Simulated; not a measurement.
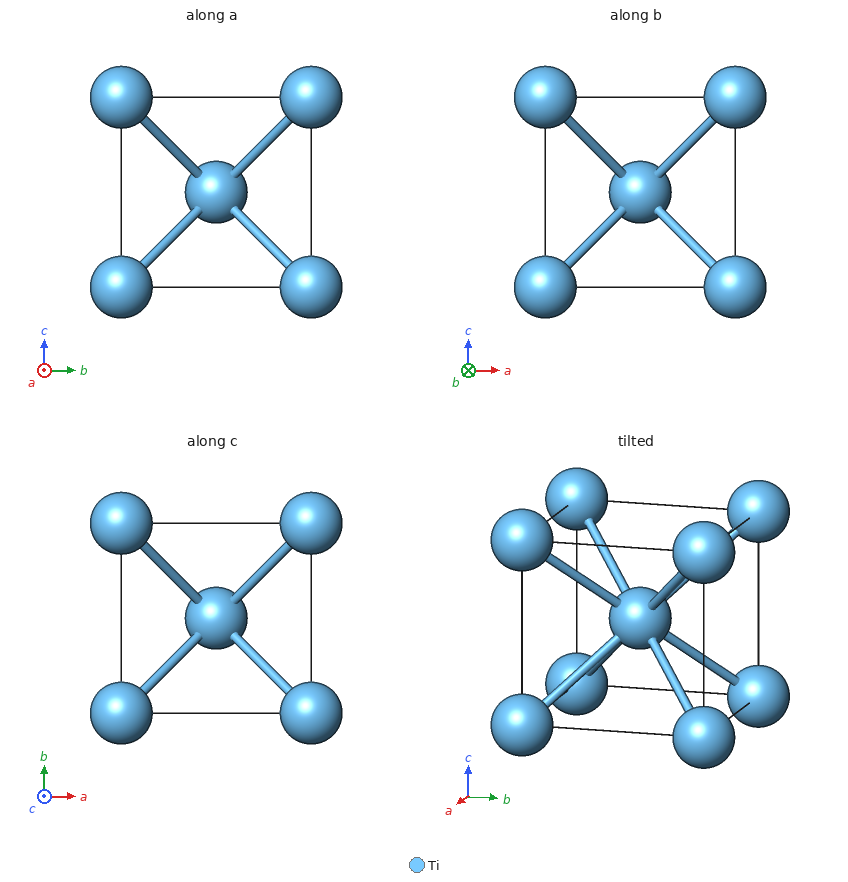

A ball-and-stick rendering, viewed along the a axis, along the b axis, along the c axis and slightly off an axis. The conventional unit cell is drawn as a box.

Lattice parameters: a = 3.2558 Å, b = 3.2558 Å, c = 3.2558 Å, α = 90.000°, β = 90.000°, γ = 90.000°.

Question: Write down what is shown as a CIF with its space group and independent sites.

Answer:
```cif
data_structure
_symmetry_space_group_name_H-M 'I m -3 m'
_symmetry_Int_Tables_number 229
_cell_length_a 3.2558
_cell_length_b 3.2558
_cell_length_c 3.2558
_cell_angle_alpha 90.000
_cell_angle_beta 90.000
_cell_angle_gamma 90.000
_cell_volume 34.51
loop_
_atom_site_label
_atom_site_type_symbol
_atom_site_symmetry_multiplicity
_atom_site_Wyckoff_symbol
_atom_site_fract_x
_atom_site_fract_y
_atom_site_fract_z
_atom_site_occupancy
Ti1 Ti 2 a 0.0000 0.0000 0.0000 1
```

Origin of the cell: a structure type filled with this element by a generator (whether the element takes this form wasn't checked). Earlier steps of the study may have refined or changed the cell and positions. It went into a calculation with the program.

The PBE single point behind this needed 6.8 s of wall time on 2 threads (processor not recorded). The program was a development build.
